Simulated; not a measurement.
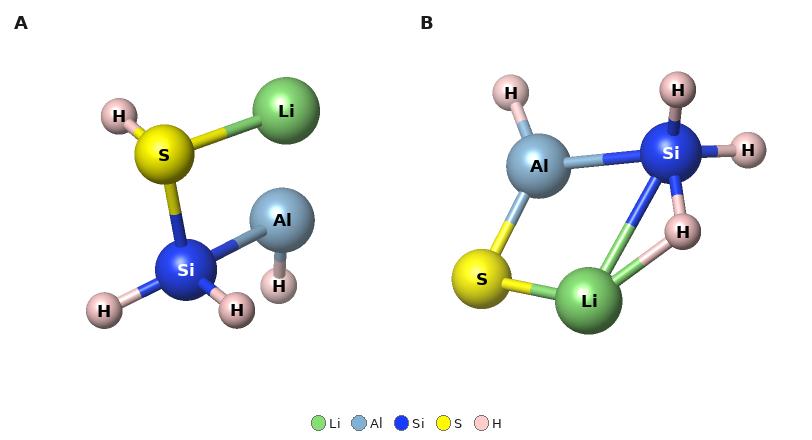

2 stationary structures of one formula. Geometries: PBE0-D4/def2-TZVP. Electronic energies: RHF-CCSD(T) (frozen core)/def2-TZVPP, without zero-point energy. No frequency run is at hand to confirm each as a minimum. Each is one conformer, not always the lowest.

Which is lowest in energy, and by how much?

Answer. B is lowest (Cs); A lies 2.037 eV above it (C1).

Give E(B) − E(A) in eV at these levels too: PBE0-D4/def2-TZVPP; RHF-CCSD(T) (frozen core)/def2-TZVPP; B3LYP-D4/def2-TZVPP; r2SCAN-D4/def2-TZVPP; PBE0-D4/def2-TZVP; ωB97M-V/def2-TZVPP; PBE-D4/def2-TZVPP.

```csv
level,E(B) − E(A) (eV)
PBE0-D4/def2-TZVPP,−1.978
RHF-CCSD(T) (frozen core)/def2-TZVPP,−2.037
B3LYP-D4/def2-TZVPP,−2.059
r2SCAN-D4/def2-TZVPP,−2.144
PBE0-D4/def2-TZVP,−1.971
ωB97M-V/def2-TZVPP,−2.051
PBE-D4/def2-TZVPP,−1.909
```

Timing: 14 timed runs behind this (inputs of 8 atoms) took 2.3 to 90 s of wall time each (median 5.5 s), on 2 threads of Arm Neoverse V2. The hosts were shared, and the program was a development build.
